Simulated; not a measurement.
**Hf4CS8: geometry relaxation (part 1 of 2)**

The run: geometry relaxation of Hf4CS8 (slab, 13 atoms in the cell). Method and program: DFT PBE+D3(BJ), scalar-relativistic, plane waves, PAW, PAW set soft_1, spin-polarised.

The input holds or restrains some coordinates. Forces given for the steps count only the free coordinates. Figures and captions count atoms from 1; the log counts them from 0 in places.

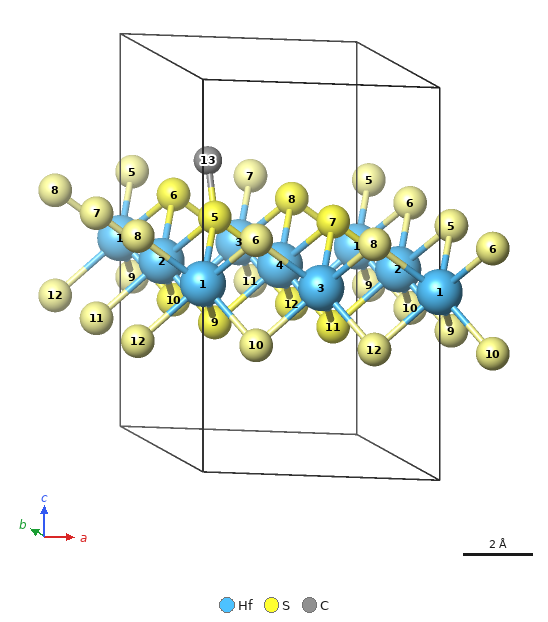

Fig. 1: The starting structure (ball-and-stick view of the cell of the calculation, with the vacuum cut short, seen slightly off an axis; neighbours outside the cell are drawn fainter; atoms are numbered from 1 in the order of the input). An atom can appear more than once, as a periodic image. Near neighbours in the periodic cell (some may lie outside the picture): Hf has 6 S at 2.56 Å; S has 1 C at 1.69 Å and 3 Hf at 2.56 Å; S has 3 Hf at 2.56 Å; C has 1 S at 1.69 Å.

### Summary

| quantity | value |
| --- | --- |
| outcome | converged under the restraints of the input |
| electrons treated | 156 |
| free energy | −70370.0006 eV |
| work function, top face | 6.43 eV |
| work function, bottom face | 6.01 eV |
| Fermi energy | −1.007 eV |
| gap on the k-point mesh | 0.14 eV |
| net moment of the cell | 2.00 μB |
| integrated absolute moment | 2.16 μB |
| final volume | 796.83 Å³ |
| work function (upper face) | 6.43 eV |
| largest force (length of the vector) at the end, held atoms and coordinates included | 1.158 eV/Å |
| hardware | 2 threads of Arm Neoverse N1, 98 GiB of memory available, shared host |
| wall time | 17 min (CPU time 33 min) |
| peak memory | 2.5 GiB |

### Remarks

Spin–orbit coupling is left out, which matters for Hf.

### Input
```yaml
crystal:
  lattice:
    - [7.025786096, -1.0e-10, 0.0]
    - [-3.5128930479, 6.0845092407, 0.0]
    - [0.0, 0.0, 18.6400024614]
  atoms:
    - { symbol: Hf, position: [0.0, 0.0, 0.2988197691] }
    - { symbol: Hf, position: [0.0, 0.5, 0.2988197691] }
    - { symbol: Hf, position: [0.5, 0.0, 0.2988197691] }
    - { symbol: Hf, position: [0.5, 0.5, 0.2988197691] }
    - { symbol: S, position: [0.1666666667, 0.3333333333, 0.3830472918] }
    - { symbol: S, position: [0.1666666667, 0.8333333333, 0.3830472918] }
    - { symbol: S, position: [0.6666666667, 0.3333333333, 0.3830472918] }
    - { symbol: S, position: [0.6666666667, 0.8333333333, 0.3830472918] }
    - { symbol: S, position: [0.1666666667, 0.3333333333, 0.2145922463] }
    - { symbol: S, position: [0.1666666667, 0.8333333333, 0.2145922463] }
    - { symbol: S, position: [0.6666666667, 0.3333333333, 0.2145922463] }
    - { symbol: S, position: [0.6666666667, 0.8333333333, 0.2145922463] }
    - { symbol: C, position: [0.1666666667, 0.4166666667, 0.468147523], spin: 2.0 }
basis:
  ecutwfc: 420
kpoints:
  mp_grid: { grid: [6, 6, 1] }
hamiltonian:
  xc: pbe
  pseudopotentials: { kind: paw, paw: { folder: soft_1 } }
  dispersion: d3bj
scf:
  occupations: { method: gaussian, width: 0.05 }
output:
  forces: true
  eigenvalues: true
  populations: true
magnetization:
  spin_polarized: true
relax:
  adjacent_minimum: "off"
  f_tol: 0.025
  max_steps: 16
  constraints:
    - { sites: [0, 1, 2, 3, 4, 5, 6, 7, 8, 9, 10, 11] }
    - { sites: [12], fix: xy }
efield:
  axis: 3
  dipole_correction: true
  ramp_width: 0.04
```

Launched with:
```bash
dft run input.yaml --threads 2 --pin off --max-ram 6144MiB --backend cpu --events-out ev --progress --plain --runs-dir out
```

### What the program printed
```
Engine: dft, aarch64-unknown-linux-gnu
Pseudopotentials: kind: paw
Pseudopotential: Hf, paw, valence charge 26, recommended cutoff 420 eV (normal), [file]
Pseudopotential: S, paw, valence charge 6, recommended cutoff 420 eV (normal), [file]
Pseudopotential: C, paw, valence charge 4, recommended cutoff 420 eV (normal), [file]
Functional definition: PBE
  parameter kappa = 0.804
  parameter beta = 0.06672455060314922
  exchange = pbe_x(kappa = kappa, mu = beta*pi^2/3)
  correlation = pbe_c(beta = beta)
Crystal: 13 atoms, lattice volume = 796.831 Å³
Basis set: ecut = 420 eV, 15537 PW (Γ), exchange–correlation on 96×96×250 points (8 copies of the dense FFT grid, shifted against one another)
Bands: 95, of which v1, the nominal top of the filled ones, is band 78 counted from 1 (77 counted from 0)
Symmetry: 1 space group operations
k-points: 20 of 36 (time reversal used)
Non-local potential: Hf, projectors of the file, l = 0: 3, l = 1: 2, l = 2: 2, l = 3: 3
Non-local potential: S, projectors of the file, l = 0: 2, l = 1: 2, l = 2: 1
Non-local potential: C, projectors of the file, l = 0: 2, l = 1: 2, l = 2: 1
PAW form: soft (Blöchl's): semilocal exchange-correlation on the pseudo side does not see the compensation charge
PAW one-centre angular grid: Hf, 590 points (default); XC on 64 Gauss nodes
PAW one-centre angular grid: S, 110 points (default); XC on 64 Gauss nodes
PAW one-centre angular grid: C, 110 points (default); XC on 64 Gauss nodes
Initial density: superposition of atomic densities (neutral atoms: chi_scale 0, normalization atom)
Starting moments: Σ|m| = 2 μB on 1 of 13 sites
Initial wavefunctions: pseudopotential atomic-orbital guess
Functional: x = pbe(κ = 0.804, μ = 0.2195149727645171), c = pbe(β = 0.06672455060314922)
SCF iter   1: F=—  HF=-70372.437200 eV  |F-HF|=—  |Δ(HF+E_count)|=         —  Δρ=1.74e-2 (↑1.50e-2 ↓1.74e-2)  dr2=1.25e1  dr2_m=2.17e-1  M=1.970 μB ∫|m|=2.061 μB  β_m=1.00  ethr=3.10e-3  p=0.000 e·Å  D=3.30e-6 V/Å  ΔV_dip=-0.00 eV  dr2_dipole=1.82e-2  V_vac-E_F(+/−)=6.29/6.29 eV  ⟨swp⟩=8.0  Hψ=17635  notcnv=0  defer=21
Mixer restart at iter 1: flushing history
efield: sawtooth ramp at fractional position 0.8214 (placed from the atoms, in the widest stretch of the axis that holds none; the zero of the levels goes with the place), width 0.0400; the density the first Hamiltonian is built on has a dipole p = 0.000 e·Å; the dipole correction subtracts the counter field D = 3.30e-6 V/Å, which shifts the + side's vacuum level by -0.00 eV against the − side's; the planar-averaged density in the ramp window peaks in size at 3.7e-6 e/Å³
preconditioner: auto → Resta (q_TF=auto, 2.079 Å⁻¹)  ε∞=2.7  [insulator: Δε(μ)=0.050 eV  Ē_g=11.325 eV  σ=0.050 eV  W_gap=0.52  n_scr=126 (ndim 8)  ℏωp=14.6 eV  f_vac=0.630  D(μ)=1.82/eV (n_scr^D=2)  ε∞_Penn≈2.7  vacuum switching on, ρ_ref=9.3e-3 e/Å³]
spin=Collinear: Resta preconditioning applied to the charge; magnetization (m = ρ↑ − ρ↓) channel mixes plain (no charge-response kernel on spin).
SCF iter   2: F=—  HF=-70370.479126 eV  |F-HF|=—  |Δ(HF+E_count)|=    1.96e0  Δρ=9.25e-3 (↑8.48e-3 ↓9.25e-3)  dr2=3.03e0  dr2_m=1.95e-2  M=2.000 μB ∫|m|=2.116 μB  β_m=1.00  ethr=3.10e-3  p=0.037 e·Å  D=8.35e-3 V/Å  ΔV_dip=-0.16 eV  dr2_dipole=4.19e-3  V_vac-E_F(+/−)=6.45/6.60 eV  ⟨swp⟩=3.0  Hψ=6505  notcnv=0  defer=455  κ⁻¹=1.0e0(r=1)
density mixer auto → broyden: gapped, with many states about μ (density of states about μ 0.53 of a free-electron gas's, 126 screened modes)
SCF iter   3: F=—  HF=-70369.977637 eV  |F-HF|=—  |Δ(HF+E_count)|=   5.01e-1  Δρ=4.68e-3 (↑4.68e-3 ↓4.58e-3)  dr2=6.00e-1  dr2_m=7.42e-4  M=2.000 μB ∫|m|=2.150 μB  β_m=1.00  ethr=1.94e-3  p=-0.007 e·Å  D=-1.70e-3 V/Å  ΔV_dip=0.03 eV  dr2_dipole=1.42e-3  V_vac-E_F(+/−)=6.43/6.40 eV  ⟨swp⟩=2.0  Hψ=6165  notcnv=0  defer=455  κ⁻¹=6.8e-2(r=2)
SCF iter   4: F=—  HF=-70369.976948 eV  |F-HF|=—  |Δ(HF+E_count)|=   6.89e-4  Δρ=2.26e-3 (↑2.26e-3 ↓2.09e-3)  dr2=1.14e-1  dr2_m=1.10e-3  M=2.000 μB ∫|m|=2.158 μB  β_m=1.00  ethr=3.85e-4  p=-0.047 e·Å  D=-1.07e-2 V/Å  ΔV_dip=0.20 eV  dr2_dipole=3.49e-3  V_vac-E_F(+/−)=6.35/6.15 eV  ⟨swp⟩=2.0  Hψ=5564  notcnv=0  defer=469  κ⁻¹=7.4e-3(r=3)
SCF iter   5: F=—  HF=-70369.997368 eV  |F-HF|=—  |Δ(HF+E_count)|=         —  Δρ=1.23e-3 (↑1.22e-3 ↓1.23e-3)  dr2=3.25e-2  dr2_m=4.67e-4  M=2.000 μB ∫|m|=2.154 μB  β_m=1.00  ethr=7.29e-5  p=-0.086 e·Å  D=-1.95e-2 V/Å  ΔV_dip=0.36 eV  dr2_dipole=4.83e-4  V_vac-E_F(+/−)=6.43/6.07 eV  ⟨swp⟩=2.4  Hψ=6516  notcnv=0  defer=469  κ⁻¹=7.4e-3(r=3)
SCF iter   6: F=—  HF=-70369.998583 eV  |F-HF|=—  |Δ(HF+E_count)|=   1.21e-3  Δρ=6.55e-4 (↑6.55e-4 ↓6.04e-4)  dr2=8.41e-3  dr2_m=1.94e-4  M=2.000 μB ∫|m|=2.155 μB  β_m=1.00  ethr=2.08e-5  p=-0.093 e·Å  D=-2.12e-2 V/Å  ΔV_dip=0.40 eV  dr2_dipole=2.41e-5  V_vac-E_F(+/−)=6.44/6.05 eV  ⟨swp⟩=2.0  Hψ=4350  notcnv=0  defer=469  κ⁻¹=6.3e-4(r=4)
SCF iter   7: F=—  HF=-70369.999810 eV  |F-HF|=—  |Δ(HF+E_count)|=   1.23e-3  Δρ=2.41e-4 (↑2.41e-4 ↓2.21e-4)  dr2=1.55e-3  dr2_m=6.80e-6  M=2.000 μB ∫|m|=2.156 μB  β_m=1.00  ethr=5.39e-6  p=-0.099 e·Å  D=-2.24e-2 V/Å  ΔV_dip=0.42 eV  dr2_dipole=5.30e-7  V_vac-E_F(+/−)=6.44/6.03 eV  ⟨swp⟩=2.0  Hψ=6280  notcnv=0  defer=469  κ⁻¹=7.0e-5(r=5)
SCF iter   8: F=—  HF=-70370.000461 eV  |F-HF|=—  |Δ(HF+E_count)|=   6.51e-4  Δρ=8.96e-5 (↑8.96e-5 ↓8.63e-5)  dr2=1.77e-4  dr2_m=1.87e-5  M=2.000 μB ∫|m|=2.158 μB  β_m=1.00  ethr=9.94e-7  p=-0.097 e·Å  D=-2.21e-2 V/Å  ΔV_dip=0.41 eV  dr2_dipole=1.51e-7  V_vac-E_F(+/−)=6.43/6.02 eV  ⟨swp⟩=2.0  Hψ=6282  notcnv=0  defer=469  κ⁻¹=1.1e-5(r=6)
SCF iter   9: F=—  HF=-70370.000509 eV  |F-HF|=—  |Δ(HF+E_count)|=   4.81e-5  Δρ=4.96e-5 (↑4.96e-5 ↓4.46e-5)  dr2=4.75e-5  dr2_m=7.08e-7  M=2.000 μB ∫|m|=2.157 μB  β_m=1.00  ethr=1.13e-7  p=-0.098 e·Å  D=-2.23e-2 V/Å  ΔV_dip=0.42 eV  dr2_dipole=3.92e-7  V_vac-E_F(+/−)=6.43/6.02 eV  ⟨swp⟩=2.1  Hψ=6103  notcnv=0  defer=469  κ⁻¹=2.6e-6(r=7)
SCF iter  10: F=—  HF=-70370.000533 eV  |F-HF|=—  |Δ(HF+E_count)|=   2.43e-5  Δρ=2.40e-5 (↑2.40e-5 ↓2.27e-5)  dr2=1.17e-5  dr2_m=1.20e-6  M=2.000 μB ∫|m|=2.157 μB  β_m=1.00  ethr=3.04e-8  p=-0.099 e·Å  D=-2.24e-2 V/Å  ΔV_dip=0.42 eV  dr2_dipole=7.94e-7  V_vac-E_F(+/−)=6.43/6.01 eV  ⟨swp⟩=2.0  Hψ=6777  notcnv=0  defer=469  κ⁻¹=2.3e-7(r=8)
SCF iter  11: F=-70370.000540 eV  HF=-70370.000541 eV  |F-HF|=3.25e-7  |Δ(HF+E_count)|=   7.33e-6  Δρ=1.33e-5 (↑1.33e-5 ↓1.15e-5)  dr2=5.27e-6  dr2_m=8.46e-8  M=2.000 μB ∫|m|=2.157 μB  ethr=7.53e-9  p=-0.098 e·Å  D=-2.23e-2 V/Å  ΔV_dip=0.42 eV  dr2_dipole=4.31e-8  V_vac-E_F(+/−)=6.43/6.01 eV  ⟨swp⟩=14.1  Hψ=20936  notcnv=0
SCF 1 converged in 11 iterations: F = -70370.000540 eV  dr2 = 5.27e-6
  greatest PAW one-centre occupation: 0.999 electrons in one spin orbital (limit 2), on the Hf atom at site 2 (counted from 0), in its partial waves of l = 0
relax step   1: F+E_penalty+E_count = -70370.00054038 eV  Δ(F+E_penalty+E_count) = +0.000e0 eV  max|allowed force component| = 4.079e-2 eV/Å  Δτ_max = 0.0000 Å  (11 SCF iters, dr2 threshold 1.56e-5 eV, accepted)
Initial density: handed on by an earlier stage of this run
Starting moments: Σ|m| = 2 μB on 1 of 13 sites; this step starts from the density that it was given
Initial wavefunctions: those handed on with the density
iter 1 solved again at ethr=4.37e-9 eV; its pass at ethr=3.10e-3 eV (dr2=6.81e-6 eV) is discarded
SCF iter   1: F=—  HF=-70370.000564 eV  |F-HF|=—  |Δ(HF+E_count)|=         —  Δρ=2.32e-5 (↑1.71e-5 ↓2.32e-5)  dr2=6.76e-6  dr2_m=1.10e-6  M=2.000 μB ∫|m|=2.157 μB  β_m=1.00  ethr=4.37e-9  p=-0.098 e·Å  D=-2.23e-2 V/Å  ΔV_dip=0.42 eV  dr2_dipole=2.63e-11  V_vac-E_F(+/−)=6.43/6.01 eV  ⟨swp⟩=2.1  Hψ=11511  notcnv=0
efield: sawtooth ramp at fractional position 0.8214 (handed on by an earlier solve), width 0.0400; the density the first Hamiltonian is built on has a dipole p = -0.098 e·Å; the dipole correction subtracts the counter field D = -2.23e-2 V/Å, which shifts the + side's vacuum level by +0.42 eV against the − side's; the planar-averaged density in the ramp window peaks in size at 3.9e-6 e/Å³
preconditioner: auto → Resta (q_TF=auto, 2.079 Å⁻¹)  ε∞=2.6  [insulator: Δε(μ)=0.137 eV  Ē_g=11.431 eV  σ=0.050 eV  W_gap=0.95  n_scr=126 (ndim 8)  ℏωp=14.6 eV  f_vac=0.640  D(μ)=0.13/eV (n_scr^D=0)  ε∞_Penn≈2.6  vacuum switching on, ρ_ref=9.5e-3 e/Å³]
spin=Collinear: Resta preconditioning applied to the charge; magnetization (m = ρ↑ − ρ↓) channel mixes plain (no charge-response kernel on spin).
SCF iter   2: F=—  HF=-70370.000568 eV  |F-HF|=—  |Δ(HF+E_count)|=   3.25e-6  Δρ=1.26e-5 (↑1.12e-5 ↓1.26e-5)  dr2=3.07e-6  dr2_m=6.27e-8  M=2.000 μB ∫|m|=2.157 μB  β_m=1.00  ethr=4.34e-9  p=-0.098 e·Å  D=-2.23e-2 V/Å  ΔV_dip=0.42 eV  dr2_dipole=4.14e-9  V_vac-E_F(+/−)=6.43/6.01 eV  ⟨swp⟩=2.0  Hψ=6038  notcnv=0  κ⁻¹=1.0e0(r=1)
density mixer auto → broyden: gapped, with many states about μ (density of states about μ 0.54 of a free-electron gas's, 126 screened modes)
SCF iter   3: F=—  HF=-70370.000569 eV  |F-HF|=—  |Δ(HF+E_count)|=   1.03e-6  Δρ=7.37e-6 (↑7.37e-6 ↓5.60e-6)  dr2=9.54e-7  dr2_m=6.98e-8  M=2.000 μB ∫|m|=2.157 μB  β_m=1.00  ethr=1.97e-9  p=-0.098 e·Å  D=-2.23e-2 V/Å  ΔV_dip=0.42 eV  dr2_dipole=7.61e-8  V_vac-E_F(+/−)=6.43/6.01 eV  ⟨swp⟩=2.0  Hψ=6217  notcnv=0  κ⁻¹=1.9e-1(r=2)
SCF iter   4: F=—  HF=-70370.000569 eV  |F-HF|=—  |Δ(HF+E_count)|=   4.17e-7  Δρ=4.79e-6 (↑4.79e-6 ↓3.87e-6)  dr2=4.23e-7  dr2_m=2.15e-8  M=2.000 μB ∫|m|=2.157 μB  β_m=1.00  ethr=6.11e-10  p=-0.098 e·Å  D=-2.23e-2 V/Å  ΔV_dip=0.42 eV  dr2_dipole=6.90e-9  V_vac-E_F(+/−)=6.43/6.01 eV  ⟨swp⟩=2.0  Hψ=4760  notcnv=0  κ⁻¹=6.7e-2(r=3)
SCF iter   5: F=—  HF=-70370.000569 eV  |F-HF|=—  |Δ(HF+E_count)|=   3.53e-7  Δρ=1.91e-6 (↑1.82e-6 ↓1.91e-6)  dr2=1.04e-7  dr2_m=3.46e-10  M=2.000 μB ∫|m|=2.157 μB  β_m=1.00  ethr=2.71e-10  p=-0.098 e·Å  D=-2.23e-2 V/Å  ΔV_dip=0.42 eV  dr2_dipole=5.20e-9  V_vac-E_F(+/−)=6.43/6.01 eV  ⟨swp⟩=2.2  Hψ=6289  notcnv=0  κ⁻¹=1.8e-2(r=4)
iter 6 did not close the SCF: its close was put off for a magnetic moment that had not settled (scf_convergence_deferred on its scf_iter line)
SCF iter   6: F=-70370.000569 eV  HF=-70370.000570 eV  |F-HF|=4.07e-8  |Δ(HF+E_count)|=   8.65e-8  Δρ=1.75e-6 (↑1.75e-6 ↓8.51e-7)  dr2=7.99e-8  dr2_m=5.16e-9  M=2.000 μB ∫|m|=2.157 μB  β_m=1.00  ethr=6.41e-11  p=-0.098 e·Å  D=-2.23e-2 V/Å  ΔV_dip=0.42 eV  dr2_dipole=6.43e-9  V_vac-E_F(+/−)=6.43/6.01 eV  ⟨swp⟩=5.9  Hψ=16086  notcnv=0  κ⁻¹=2.2e-3(r=5)
SCF iter   7: F=-70370.000570 eV  HF=-70370.000570 eV  |F-HF|=3.43e-9  |Δ(HF+E_count)|=   1.41e-8  Δρ=4.81e-7 (↑4.34e-7 ↓4.81e-7)  dr2=7.98e-9  dr2_m=4.16e-11  M=2.000 μB ∫|m|=2.157 μB  ethr=5.12e-11  p=-0.098 e·Å  D=-2.23e-2 V/Å  ΔV_dip=0.42 eV  dr2_dipole=3.86e-11  V_vac-E_F(+/−)=6.43/6.01 eV  ⟨swp⟩=2.5  Hψ=11016  notcnv=0
SCF 2 converged in 7 iterations: F = -70370.000570 eV  dr2 = 7.98e-9
relax step   2: F+E_penalty+E_count = -70370.00056953 eV  Δ(F+E_penalty+E_count) = -2.915e-5 eV  max|allowed force component| = 3.026e-2 eV/Å  Δτ_max = 0.0007 Å  (7 SCF iters, accepted)
SCF iter   1: F=—  HF=-70370.000543 eV  |F-HF|=—  |Δ(HF+E_count)|=         —  Δρ=5.79e-5 (↑3.03e-5 ↓5.79e-5)  dr2=2.90e-5  dr2_m=7.59e-6  M=2.000 μB ∫|m|=2.157 μB  β_m=1.00  ethr=3.57e-7  p=-0.098 e·Å  D=-2.23e-2 V/Å  ΔV_dip=0.42 eV  dr2_dipole=1.49e-7  V_vac-E_F(+/−)=6.43/6.01 eV  ⟨swp⟩=2.0  Hψ=7108  notcnv=0
efield: sawtooth ramp at fractional position 0.8214 (handed on by an earlier solve), width 0.0400; the density the first Hamiltonian is built on has a dipole p = -0.098 e·Å; the dipole correction subtracts the counter field D = -2.23e-2 V/Å, which shifts the + side's vacuum level by +0.42 eV against the − side's; the planar-averaged density in the ramp window peaks in size at 3.9e-6 e/Å³
spin=Collinear: Resta preconditioning applied to the charge; magnetization (m = ρ↑ − ρ↓) channel mixes plain (no charge-response kernel on spin).
SCF iter   2: F=—  HF=-70370.000588 eV  |F-HF|=—  |Δ(HF+E_count)|=   4.52e-5  Δρ=2.67e-5 (↑1.96e-5 ↓2.67e-5)  dr2=1.06e-5  dr2_m=5.87e-7  M=2.000 μB ∫|m|=2.157 μB  β_m=1.00  ethr=1.86e-8  p=-0.098 e·Å  D=-2.23e-2 V/Å  ΔV_dip=0.42 eV  dr2_dipole=7.96e-10  V_vac-E_F(+/−)=6.43/6.01 eV  ⟨swp⟩=2.5  Hψ=6942  notcnv=0  κ⁻¹=1.0e0(r=1)
density mixer auto → broyden: gapped, with many states about μ (density of states about μ 0.54 of a free-electron gas's, 126 screened modes)
SCF iter   3: F=—  HF=-70370.000594 eV  |F-HF|=—  |Δ(HF+E_count)|=   6.12e-6  Δρ=1.21e-5 (↑1.21e-5 ↓9.51e-6)  dr2=2.02e-6  dr2_m=1.22e-7  M=2.000 μB ∫|m|=2.157 μB  β_m=1.00  ethr=6.78e-9  p=-0.098 e·Å  D=-2.23e-2 V/Å  ΔV_dip=0.42 eV  dr2_dipole=2.48e-8  V_vac-E_F(+/−)=6.43/6.01 eV  ⟨swp⟩=2.5  Hψ=6664  notcnv=0  κ⁻¹=1.2e-1(r=2)
SCF iter   4: F=—  HF=-70370.000596 eV  |F-HF|=—  |Δ(HF+E_count)|=   1.32e-6  Δρ=7.06e-6 (↑7.06e-6 ↓4.98e-6)  dr2=8.23e-7  dr2_m=8.61e-8  M=2.000 μB ∫|m|=2.157 μB  β_m=1.00  ethr=1.29e-9  p=-0.098 e·Å  D=-2.23e-2 V/Å  ΔV_dip=0.42 eV  dr2_dipole=4.60e-8  V_vac-E_F(+/−)=6.43/6.01 eV  ⟨swp⟩=2.5  Hψ=6295  notcnv=0  κ⁻¹=1.3e-2(r=3)
SCF iter   5: F=—  HF=-70370.000596 eV  |F-HF|=—  |Δ(HF+E_count)|=   5.85e-7  Δρ=2.52e-6 (↑2.40e-6 ↓2.52e-6)  dr2=1.64e-7  dr2_m=3.24e-9  M=2.000 μB ∫|m|=2.157 μB  β_m=1.00  ethr=5.28e-10  p=-0.098 e·Å  D=-2.24e-2 V/Å  ΔV_dip=0.42 eV  dr2_dipole=5.74e-10  V_vac-E_F(+/−)=6.43/6.01 eV  ⟨swp⟩=2.5  Hψ=6395  notcnv=0  κ⁻¹=8.5e-3(r=4)
SCF iter   6: F=—  HF=-70370.000596 eV  |F-HF|=—  |Δ(HF+E_count)|=   5.37e-8  Δρ=1.62e-6 (↑1.62e-6 ↓1.39e-6)  dr2=3.95e-8  dr2_m=1.32e-9  M=2.000 μB ∫|m|=2.157 μB  β_m=1.00  ethr=1.05e-10  p=-0.098 e·Å  D=-2.24e-2 V/Å  ΔV_dip=0.42 eV  dr2_dipole=9.43e-10  V_vac-E_F(+/−)=6.43/6.01 eV  ⟨swp⟩=2.0  Hψ=6281  notcnv=0  κ⁻¹=3.0e-3(r=5)
SCF iter   7: F=-70370.000596 eV  HF=-70370.000596 eV  |F-HF|=3.22e-9  |Δ(HF+E_count)|=   7.09e-9  Δρ=8.21e-7 (↑7.53e-7 ↓8.21e-7)  dr2=1.26e-8  dr2_m=5.75e-11  M=2.000 μB ∫|m|=2.157 μB  ethr=2.54e-11  p=-0.098 e·Å  D=-2.24e-2 V/Å  ΔV_dip=0.42 eV  dr2_dipole=2.38e-10  V_vac-E_F(+/−)=6.43/6.01 eV  ⟨swp⟩=6.3  Hψ=15941  notcnv=0
SCF 3 converged in 7 iterations: F = -70370.000596 eV  dr2 = 1.26e-8
relax step   3: F+E_penalty+E_count = -70370.00059617 eV  Δ(F+E_penalty+E_count) = -2.664e-5 eV  max|allowed force component| = 4.851e-3 eV/Å  Δτ_max = 0.0021 Å  (7 SCF iters, accepted)
```

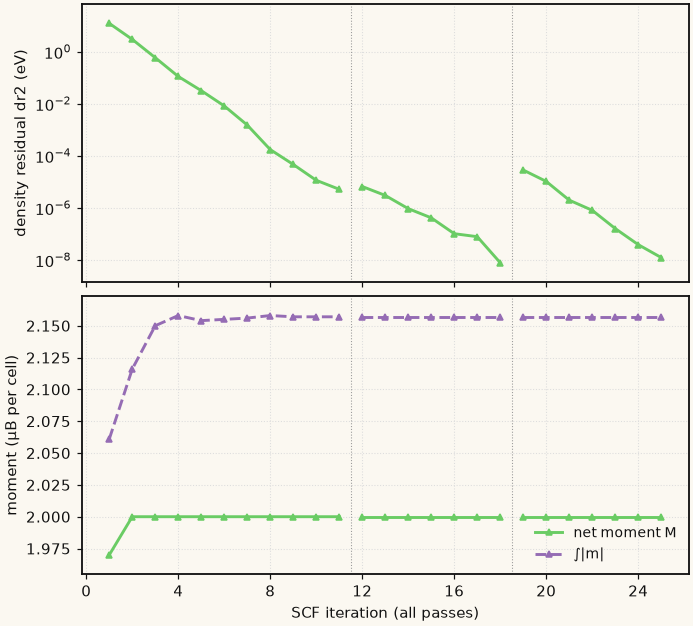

Fig. 2: Convergence of the self-consistent field: density residual dr2 and magnetic moment against the SCF iteration. The dotted lines part the SCF passes of the relaxation: geometry steps, rejected trials and re-solves on a re-selected basis. The passes take 11, 7 and 7 iterations. The net moment stays at 2.0 μB per cell.
